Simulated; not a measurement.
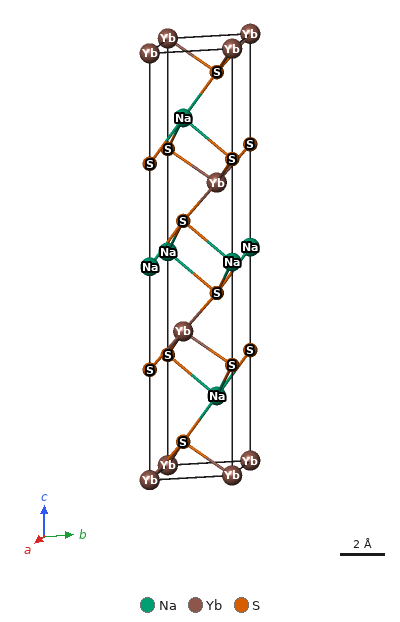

The structure (ball-and-stick view of the cell 3 times as large as that of the calculation, set on its symmetry axes, seen slightly off an axis). Near neighbours in the crystal (not all of them lie inside the picture): Na has 6 S at 2.91 Å; Yb has 6 S at 2.71 Å; S has 3 Na at 2.91 Å and 3 Yb at 2.71 Å.

NaYbS2: single-point calculation

NaYbS2 (R-3m, 4 atoms in the cell), computed with DFT PBE+U by linear response, scalar-relativistic, plane waves, PAW.

The run did not end well. It belongs to a series of runs on one base structure; here: U by linear-response.

Input file:
```yaml
crystal:
  lattice:
    - [1.9695239268, 1.1371051693, 6.5687132014]
    - [-1.9695239268, 1.1371051693, 6.5687132014]
    - [0.0, -2.2742103386, 6.5687132014]
  atoms:
    - { symbol: Na, position: [0.5, 0.5, 0.5] }
    - { symbol: Yb, position: [0.0, 0.0, 0.0], spin: 1.0 }
    - { symbol: S, position: [0.2587402659, 0.2587402659, 0.2587402659] }
    - { symbol: S, position: [0.7412597341, 0.7412597341, 0.7412597341] }
basis:
  ecutwfc: 420
  ecutrho_ratio: 4
kpoints:
  mp_grid: { grid: [8, 8, 8] }
hamiltonian:
  xc: pbe
  hubbard:
    sites:
      - { species: S, l: p, u_eff: linear-response }
      - { species: Yb, l: f, u_eff: linear-response }
    lr: { qmesh: [2, 2, 2] }
scf:
  occupations: { method: gaussian, width: 0.05 }
output:
  forces: true
  stress: true
  eigenvalues: true
  populations: true
  hubbard: { sites: [{ species: Yb, l: f }] }
  dos: { projected: true, de: 0.02 }
  write_density: true
  write_potential: true
  elf: true
  volumetric_format: npy
magnetization:
  spin_polarized: true
```

Hardware: 4 threads of Arm Neoverse V2, 24 GiB of memory available, shared host.

Run as:
```bash
dft run input.yaml --threads 4 --pin off --max-ram 6144MiB --backend cpu --events-out ev --progress --plain --runs-dir out
```

Log:
```
Warning: output.stress: scf.convergence.dr2_threshold = 1e-7 eV (the SCF's general default) is looser than the 4e-10 eV advised for a printed stress (1e-10 eV for each atom of the cell: 4). What an SCF threshold leaves in a stress goes as its square root, and in the free energy as the threshold itself, and one threshold admits the most on a small cell: of the crystals measured, under no hybrid functional and no lock of the moments, on runs that ended without the residual-converged pass, on stresses that held no estimate of that error, the worst erred by over 100 MPa in a component at 1e-7 eV an atom and by under 5 at 1e-10. Set scf.convergence.dr2_threshold to 4e-10 eV or tighter. The threshold is an SCF's pass mark: one that does not reach it within its budget of iterations ends unconverged, or closes short of it on a stop that the run arms, and scf.convergence.dr2_threshold's page says what that costs each kind of run
basis.fft_grid_basis auto: the FFT boxes are laid along the combinations [[1, -1, 0], [0, 1, 0], [0, -1, 1]] of the cell's own vectors, 3.939, 6.951 and 3.939 Å long. The dense box has 27×48×27 points. Along the cell's own vectors, as sized, it would have 48×48×48, 3.16 times as many. Of the 12 symmetry operations that the crystal satisfies within crystal.symmetry.tolerance (time reversal apart; of a slab, those that keep its plane) the dense box along the cell's own vectors carries 12, and the one as laid loses 8 of those. basis.fft_grid_basis: typed keeps the cell's own vectors: state it where this run's energies or levels are differenced outside the engine with another run's, or held beside a run that keeps those vectors. Those combinations have planes normal to reciprocal vector 3, as the cell's own vectors have. Each planar average written beside output.write_density, output.write_potential has a row for each plane of the box: 27. The volumetric files lie along those combinations, not along the cell's own vectors: a cube or XSF file states them, and fields.json those of NumPy files.
Na: projections on atomic orbitals take those of the free atom [He] 2s2 2p6 3s1, of charge +0.00 (hamiltonian.pseudopotentials.projection_atoms); the dataset's partial waves leave at most 1.8e-8 of an orbital's norm unspanned inside its sphere
Yb: projections on atomic orbitals take those of the free atom [Kr 4d10] 4f14 5s2 5p6 5d0 6s2, of charge +0.00 (hamiltonian.pseudopotentials.projection_atoms); the dataset's partial waves leave at most 1.5e-4 of an orbital's norm unspanned inside its sphere
S: projections on atomic orbitals take those of the free atom [Ne] 3s2 3p4, of charge +0.00 (hamiltonian.pseudopotentials.projection_atoms); the dataset's partial waves leave at most 1.6e-7 of an orbital's norm unspanned inside its sphere
Engine: dft, aarch64-unknown-linux-gnu
Pseudopotentials: kind: paw
Pseudopotential: Na, paw, valence charge 9, recommended cutoff 420 eV (normal), Na.paw
Pseudopotential: Yb, paw, valence charge 24, recommended cutoff 420 eV (normal), Yb.paw
Pseudopotential: S, paw, valence charge 6, recommended cutoff 420 eV (normal), S.paw
Functional definition: PBE
  parameter kappa = 0.804
  parameter beta = 0.06672455060314922
  exchange = pbe_x(kappa = kappa, mu = beta*pi^2/3)
  correlation = pbe_c(beta = beta)
davidson cushion auto → off  (block headroom 5 ≥ Hubbard manifold empty extent 3; pin scf.eigensolver.cushion to override)
LR-U cycle 1: input U_eff = [0.000, 0.000, 0.000] eV
Crystal: 4 atoms, lattice volume = 88.266 Å³
Basis set: ecut = 420 eV, 1749 PW (Γ), FFT grids on a1−a2, a2, −a2+a3, exchange–correlation on 54×96×54 points (8 copies of the dense FFT grid, shifted against one another)
Bands: 28, of which v1, the nominal top of the filled ones, is band 23 counted from 1 (22 counted from 0)
Symmetry: 12 space group operations
Space group: R-3m (ITA 166), of the structure as read, at distance tolerance 4.5e-5 Å
Magnetic group: BNS 166.97 (UNI 1327), of the structure as read, at distance tolerance 4.5e-5 Å
k-points: 65 of 512
Non-local potential: Na, projectors of the file, l = 0: 3, l = 1: 2, l = 2: 1
Non-local potential: Yb, projectors of the file, l = 0: 3, l = 1: 2, l = 2: 2, l = 3: 3
Non-local potential: S, projectors of the file, l = 0: 2, l = 1: 2, l = 2: 2
PAW form: soft (Blöchl's): semilocal exchange-correlation on the pseudo side does not see the compensation charge
PAW one-centre angular grid: Na, 110 points (default); XC on 64 Gauss nodes
PAW one-centre angular grid: Yb, 590 points (default); XC on 64 Gauss nodes
PAW one-centre angular grid: S, 110 points (default); XC on 64 Gauss nodes
Initial density: superposition of atomic densities (chi_scale 0.1, normalization cell, long waves kept (reshape's long-wave potential 0.13 eV rms))
Starting moments: Σ|m| = 1 μB on 1 of 4 sites
Initial wavefunctions: pseudopotential atomic-orbital guess
Functional: x = pbe(κ = 0.804, μ = 0.2195149727645171), c = pbe(β = 0.06672455060314922)
iter 1 solved again at ethr=1.33e-2 eV; its pass at ethr=1.00e-1 eV (dr2=5.99e0 eV) is discarded
SCF iter   1: F=—  HF=-17092.930763 eV  |F-HF|=—  |Δ(HF+E_count)|=         —  Δρ=4.91e-2 (↑2.61e-2 ↓4.91e-2)  dr2=5.94e0  dr2_m=1.95e-1  M=1.000 μB ∫|m|=1.000 μB  β_m=1.00  ethr=1.33e-2  ⟨swp⟩=3.3  Hψ=17088  notcnv=0
preconditioner: auto → Kerker (q_TF=auto, 2.439 Å⁻¹)  [metal: Δε(μ)=0.004 eV  Ē_g=7.109 eV  σ=0.050 eV  W_gap=0.05  n_scr=28 (ndim 8)  ℏωp=21.3 eV  f_vac=0.000  D(μ)=16.90/eV (n_scr^D=324)]
spin=Collinear: Kerker preconditioning applied to the charge; magnetization (m = ρ↑ − ρ↓) channel mixes plain (no charge-response kernel on spin).
SCF iter   2: F=—  HF=-17092.517767 eV  |F-HF|=—  |Δ(HF+E_count)|=   4.13e-1  Δρ=7.22e-2 (↑2.03e-2 ↓7.22e-2)  dr2=2.88e0  dr2_m=1.47e0  M=0.297 μB ∫|m|=0.323 μB  β_m=0.30  ethr=1.32e-2  ⟨swp⟩=3.4  Hψ=8508  notcnv=0  defer=21
SCF iter   3: F=—  HF=-17092.379172 eV  |F-HF|=—  |Δ(HF+E_count)|=   1.39e-1  Δρ=3.86e-2 (↑1.72e-2 ↓3.86e-2)  dr2=3.59e0  dr2_m=1.28e-1  M=1.000 μB ∫|m|=1.001 μB  β_m=1.00  ethr=6.41e-3  ⟨swp⟩=3.9  Hψ=8465  notcnv=0  defer=6
iter 4 solved again at ethr=2.98e-4 eV; its pass at ethr=6.41e-3 eV (dr2=1.34e-1 eV) is discarded
SCF iter   4: F=—  HF=-17091.809505 eV  |F-HF|=—  |Δ(HF+E_count)|=   5.70e-1  Δρ=2.64e-2 (↑1.85e-2 ↓2.64e-2)  dr2=1.50e-1  dr2_m=3.77e-1  M=0.711 μB ∫|m|=0.723 μB  β_m=0.30  ethr=2.98e-4  ⟨swp⟩=4.5  Hψ=17767  notcnv=0  defer=36
SCF iter   5: F=—  HF=-17091.806889 eV  |F-HF|=—  |Δ(HF+E_count)|=   2.62e-3  Δρ=1.38e-2 (↑1.32e-2 ↓1.38e-2)  dr2=7.38e-2  dr2_m=1.37e-1  M=0.757 μB ∫|m|=0.766 μB  β_m=0.30  ethr=2.98e-4  ⟨swp⟩=3.4  Hψ=8104  notcnv=0  defer=23
SCF iter   6: F=—  HF=-17091.834577 eV  |F-HF|=—  |Δ(HF+E_count)|=   2.77e-2  Δρ=2.10e-2 (↑1.01e-2 ↓2.10e-2)  dr2=1.19e-1  dr2_m=1.91e-1  M=0.647 μB ∫|m|=0.659 μB  β_m=0.30  ethr=1.64e-4  ⟨swp⟩=5.2  Hψ=9924  notcnv=0  defer=44
SCF iter   7: F=—  HF=-17091.830574 eV  |F-HF|=—  |Δ(HF+E_count)|=   4.00e-3  Δρ=1.50e-2 (↑6.83e-3 ↓1.50e-2)  dr2=7.18e-2  dr2_m=9.48e-2  M=0.650 μB ∫|m|=0.661 μB  β_m=0.30  ethr=1.64e-4  ⟨swp⟩=2.1  Hψ=6944  notcnv=0  defer=4
SCF iter   8: F=—  HF=-17091.835354 eV  |F-HF|=—  |Δ(HF+E_count)|=   4.78e-3  Δρ=5.55e-3 (↑5.00e-3 ↓5.55e-3)  dr2=7.30e-2  dr2_m=3.11e-3  M=0.792 μB ∫|m|=0.798 μB  β_m=1.00  ethr=1.60e-4  ⟨swp⟩=3.2  Hψ=7961  notcnv=0  defer=5
SCF iter   9: F=—  HF=-17091.834301 eV  |F-HF|=—  |Δ(HF+E_count)|=   1.05e-3  Δρ=4.28e-3 (↑4.28e-3 ↓1.27e-3)  dr2=1.54e-2  dr2_m=4.22e-3  M=0.768 μB ∫|m|=0.777 μB  β_m=0.30  ethr=1.60e-4  ⟨swp⟩=2.0  Hψ=7230  notcnv=0
SCF iter  10: F=—  HF=-17091.841343 eV  |F-HF|=—  |Δ(HF+E_count)|=   7.04e-3  Δρ=6.31e-3 (↑3.09e-3 ↓6.31e-3)  dr2=7.87e-2  dr2_m=2.79e-3  M=0.830 μB ∫|m|=0.837 μB  β_m=1.00  ethr=3.41e-5  ⟨swp⟩=2.6  Hψ=6763  notcnv=0  defer=2
SCF iter  11: F=—  HF=-17091.837724 eV  |F-HF|=—  |Δ(HF+E_count)|=   3.62e-3  Δρ=4.04e-3 (↑4.04e-3 ↓1.36e-3)  dr2=2.70e-2  dr2_m=1.52e-3  M=0.810 μB ∫|m|=0.820 μB  β_m=0.30  ethr=3.41e-5  ⟨swp⟩=2.0  Hψ=6640  notcnv=0
SCF iter  12: F=—  HF=-17091.837280 eV  |F-HF|=—  |Δ(HF+E_count)|=   4.44e-4  Δρ=3.48e-3 (↑3.48e-3 ↓1.43e-3)  dr2=4.23e-3  dr2_m=4.84e-3  M=0.784 μB ∫|m|=0.794 μB  β_m=0.30  ethr=3.41e-5  ⟨swp⟩=2.3  Hψ=6700  notcnv=0
SCF iter  13: F=—  HF=-17091.837748 eV  |F-HF|=—  |Δ(HF+E_count)|=   4.68e-4  Δρ=3.45e-3 (↑2.77e-3 ↓3.45e-3)  dr2=4.82e-4  dr2_m=7.79e-3  M=0.758 μB ∫|m|=0.769 μB  β_m=0.30  ethr=9.41e-6  ⟨swp⟩=3.5  Hψ=7393  notcnv=0  defer=11
SCF iter  14: F=—  HF=-17091.838309 eV  |F-HF|=—  |Δ(HF+E_count)|=   5.61e-4  Δρ=2.53e-3 (↑2.07e-3 ↓2.53e-3)  dr2=2.24e-4  dr2_m=4.27e-3  M=0.755 μB ∫|m|=0.766 μB  β_m=0.30  ethr=1.07e-6  ⟨swp⟩=3.4  Hψ=7332  notcnv=0
SCF iter  15: F=—  HF=-17091.838557 eV  |F-HF|=—  |Δ(HF+E_count)|=   2.48e-4  Δρ=1.55e-3 (↑1.55e-3 ↓1.48e-3)  dr2=6.50e-6  dr2_m=1.86e-3  M=0.756 μB ∫|m|=0.767 μB  β_m=0.30  ethr=4.98e-7  ⟨swp⟩=2.7  Hψ=7094  notcnv=0
Mixer restart at iter 15: flushing history
spin-set hold released at iteration 15 (site moments' squared step at or under half its running peak, from the soft ceiling on): the magnetisation degrees of freedom join the quasi-Newton model from the next iteration; the mixer history was flushed
SCF iter  16: F=—  HF=-17091.838730 eV  |F-HF|=—  |Δ(HF+E_count)|=   1.73e-4  Δρ=1.26e-3 (↑1.18e-3 ↓1.26e-3)  dr2=8.11e-6  dr2_m=1.20e-3  M=0.752 μB ∫|m|=0.763 μB  β_m=0.47  ethr=1.45e-8  ⟨swp⟩=4.5  Hψ=10559  notcnv=0
SCF iter  17: F=—  HF=-17091.839719 eV  |F-HF|=—  |Δ(HF+E_count)|=   9.89e-4  Δρ=2.80e-3 (↑2.73e-4 ↓2.80e-3)  dr2=8.00e-3  dr2_m=1.42e-3  M=0.770 μB ∫|m|=0.780 μB  β_m=0.32  ethr=1.45e-8  ⟨swp⟩=6.0  Hψ=12987  notcnv=0  recentre
SCF iter  18: F=—  HF=-17091.839034 eV  |F-HF|=—  |Δ(HF+E_count)|=   6.85e-4  Δρ=1.51e-4 (↑1.43e-4 ↓1.51e-4)  dr2=1.65e-6  dr2_m=1.60e-5  M=0.745 μB ∫|m|=0.756 μB  β_m=0.69  ethr=1.45e-8  ⟨swp⟩=6.0  Hψ=12484  notcnv=0
SCF iter  19: F=—  HF=-17091.839079 eV  |F-HF|=—  |Δ(HF+E_count)|=   4.58e-5  Δρ=6.77e-5 (↑2.79e-5 ↓6.77e-5)  dr2=6.40e-7  dr2_m=1.57e-6  M=0.742 μB ∫|m|=0.753 μB  β_m=0.84  ethr=3.66e-9  ⟨swp⟩=4.0  Hψ=10181  notcnv=0
SCF iter  20: F=—  HF=-17091.839096 eV  |F-HF|=—  |Δ(HF+E_count)|=   1.66e-5  Δρ=1.43e-4 (↑1.07e-5 ↓1.43e-4)  dr2=1.92e-5  dr2_m=3.98e-6  M=0.741 μB ∫|m|=0.752 μB  β_m=0.68  ethr=1.42e-9  ⟨swp⟩=4.4  Hψ=10958  notcnv=0  recentre
SCF iter  21: F=—  HF=-17091.839095 eV  |F-HF|=—  |Δ(HF+E_count)|=   8.20e-7  Δρ=9.86e-5 (↑7.71e-6 ↓9.86e-5)  dr2=9.37e-6  dr2_m=1.99e-6  M=0.741 μB ∫|m|=0.752 μB  β_m=0.70  ethr=1.42e-9  ⟨swp⟩=3.5  Hψ=7769  notcnv=0
SCF iter  22: F=—  HF=-17091.839095 eV  |F-HF|=—  |Δ(HF+E_count)|=   3.96e-7  Δρ=2.64e-5 (↑3.87e-6 ↓2.64e-5)  dr2=6.01e-7  dr2_m=1.68e-7  M=0.740 μB ∫|m|=0.751 μB  β_m=0.74  ethr=1.42e-9  ⟨swp⟩=4.0  Hψ=8718  notcnv=0
SCF iter  23: F=—  HF=-17091.839095 eV  |F-HF|=—  |Δ(HF+E_count)|=   4.21e-8  Δρ=4.05e-6 (↑7.29e-7 ↓4.05e-6)  dr2=1.05e-8  dr2_m=4.28e-9  M=0.740 μB ∫|m|=0.751 μB  β_m=0.87  ethr=1.33e-9  ⟨swp⟩=2.0  Hψ=6580  notcnv=0
SCF iter  24: F=—  HF=-17091.839095 eV  |F-HF|=—  |Δ(HF+E_count)|=   6.50e-9  Δρ=3.91e-6 (↑1.50e-6 ↓3.91e-6)  dr2=2.47e-8  dr2_m=1.24e-9  M=0.740 μB ∫|m|=0.751 μB  β_m=0.87  ethr=2.33e-11  ⟨swp⟩=5.0  Hψ=9722  notcnv=0
SCF iter  25: F=—  HF=-17091.839095 eV  |F-HF|=—  |Δ(HF+E_count)|=   1.63e-9  Δρ=1.22e-6 (↑5.47e-7 ↓1.22e-6)  dr2=7.42e-10  dr2_m=5.83e-10  M=0.740 μB ∫|m|=0.751 μB  β_m=0.93  ethr=2.33e-11  ⟨swp⟩=2.0  Hψ=6580  notcnv=0
SCF iter  26: F=—  HF=-17091.839095 eV  |F-HF|=—  |Δ(HF+E_count)|=  2.33e-10  Δρ=1.19e-6 (↑2.35e-7 ↓1.19e-6)  dr2=1.02e-9  dr2_m=3.77e-10  M=0.740 μB ∫|m|=0.751 μB  β_m=0.85  ethr=1.65e-12  ⟨swp⟩=4.0  Hψ=7885  notcnv=0
SCF iter  27: F=—  HF=-17091.839095 eV  |F-HF|=—  |Δ(HF+E_count)|=  5.82e-11  Δρ=1.47e-7 (↑3.57e-8 ↓1.47e-7)  dr2=3.37e-11  dr2_m=4.76e-12  M=0.740 μB ∫|m|=0.751 μB  β_m=0.87  ethr=1.65e-12  ⟨swp⟩=2.0  Hψ=6580  notcnv=0
SCF iter  28: F=—  HF=-17091.839095 eV  |F-HF|=—  |Δ(HF+E_count)|=  7.28e-12  Δρ=1.46e-7 (↑2.18e-8 ↓1.46e-7)  dr2=2.48e-11  dr2_m=3.67e-12  M=0.740 μB ∫|m|=0.751 μB  β_m=0.83  ethr=1.00e-12  ⟨swp⟩=2.0  Hψ=6580  notcnv=0
SCF iter  29: F=-17091.839095 eV  HF=-17091.839095 eV  |F-HF|=7.28e-12  |Δ(HF+E_count)|=    0.00e0  Δρ=4.83e-8 (↑1.33e-8 ↓4.83e-8)  dr2=2.64e-12  dr2_m=6.64e-13  M=0.740 μB ∫|m|=0.751 μB  ethr=1.00e-12  ⟨swp⟩=2.0  Hψ=6580  notcnv=0
SCF 1 converged in 29 iterations: F = -17091.839095 eV  dr2 = 2.64e-12
  greatest PAW one-centre occupation: 0.999 electrons in one spin orbital (limit 2), on the Na atom at site 0 (counted from 0), in its partial waves of l = 0
```

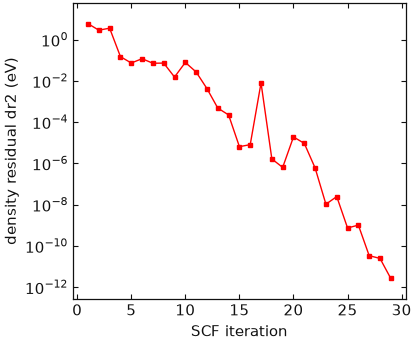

Convergence of the self-consistent field: density residual dr2 against the SCF iteration. The run ended after 29 iterations.

```
LR-U reference ψ shed before the perturbed-orbit SCFs — 0.09 GiB of wavefunction and exchange-operator storage released
NSCF: frozen V_eff on 65 k-points
NSCF: frozen V_eff on 300 k-points
DFPT response loops at q = (0, 0, -0.5) (fractional): preconditioner auto → Kerker (q_TF=auto, 2.439 Å⁻¹) (partly filled bands, converged f_vac=0.031); β = 1.00, the filter's whole step (`scf.mixing.beta` (0.30) is not read by the response loops under this deck's `scf.mixing.preconditioner`; to damp them name `kerker` or `kerker_dos`, under which they read `scf.mixing.beta`, and type it under 1.00, their step now; both keys bind the ground state too); Broyden in place of MSR1
NSCF: frozen V_eff on 300 k-points
DFPT response loops at q = (0, -0.5, -0.5) (fractional): mixed as the last ones told, above
NSCF: frozen V_eff on 65 k-points
DFPT response loops at q = (0, 0, 0) (fractional): mixed as the last ones told, above
Step cancelled. What follows is not a result of the run: it is the report of the last solve that finished, which converged after 29 SCF iterations.
Magnetization: 0.7399 μB (22.8699 up, 22.1301 down)
Absolute magnetization: 0.7501 μB (∫|ρ↑−ρ↓|, with the PAW one-centre terms)
Spin contamination: 0.0049 ħ² per cell (⟨S²⟩ above its minimum at these occupations)
Per-site moments (μB) at R_I (Å): [(0.0033290877495494265, 1.2000939556227812), (0.5206265363750304, 1.1170116423792178), (0.08283538252801095, 1.1170116423792178), (0.08283538252801088, 1.1170116423792178)]
Free energy (F): -17091.839095 eV
Harris-Foulkes:  -17091.839095 eV  (|F-HF|=7.28e-12)
Internal energy: -17091.832425 eV  (E = F + TS)
E sigma→0 (E₀):  -17091.835760 eV
Entropy (-TS):   -0.006670 eV (-1.667 meV/atom)
Fermi energy:    6.801072 eV
--- Per-component energies (eV) ---
  E_band       = -243.660573
  E_kinetic    = 701.420569
  E_local      = -8596.019988  (includes V_loc(G=0)·N_el)
  E_nonlocal   = 694.057365
  E_hartree    = 3650.734107
  E_xc         = -403.804297
  E_vxc        = -437.846420  (∫ρ·V_xc dr)
  E_paw        = -8801.617763  (= ΣΔE_a)
  E_vpaw       = 93.259882  (= ΣTr[D̂ρ^β])
  E_aug_tail   = -0.000028  (compensation charges beyond the density's cutoff)
  E_ewald      = -4336.602390
  E_smearing   = -0.006670  (= −TS)
  E_closure    = 0.000000  (closes the sum)
  Σ components = -17091.839095   (vs F -17091.839095, Δ=0.00e0)
--- Forces (eV/Å), atoms counted from 1 ---
  atom   1  Na     0.00000000     0.00000000     0.00000000
  atom   2  Yb     0.00000000     0.00000000    -0.00000000
  atom   3  S      0.00000000     0.00000000    -0.15415146
  atom   4  S      0.00000000    -0.00000000     0.15415146
  max |Σ_I F_I| component: 2.78e-17 eV/Å
--- Stress (GPa, compression-positive) ---
        1.140694       0.000000       0.000000
        0.000000       1.140694       0.000000
        0.000000       0.000000       1.400699
  P = ⅓ Tr σ = 1.2274 GPa (12.274 kbar)
End of that report.
Error: SIGTERM received: cancelled by the caller after 6 completed linear-response U shifts
```

Outcome:

- outcome: stopped at the time limit
- space group (tolerance 0.01 Å): R-3m (166)
- wall time: 4.4 min (CPU time 17 min)
- peak memory: 1.7 GiB

What went wrong:

The run was cut off by its time limit, so the output is incomplete. The program warns: the SCF threshold is looser than advised for the printed stress.
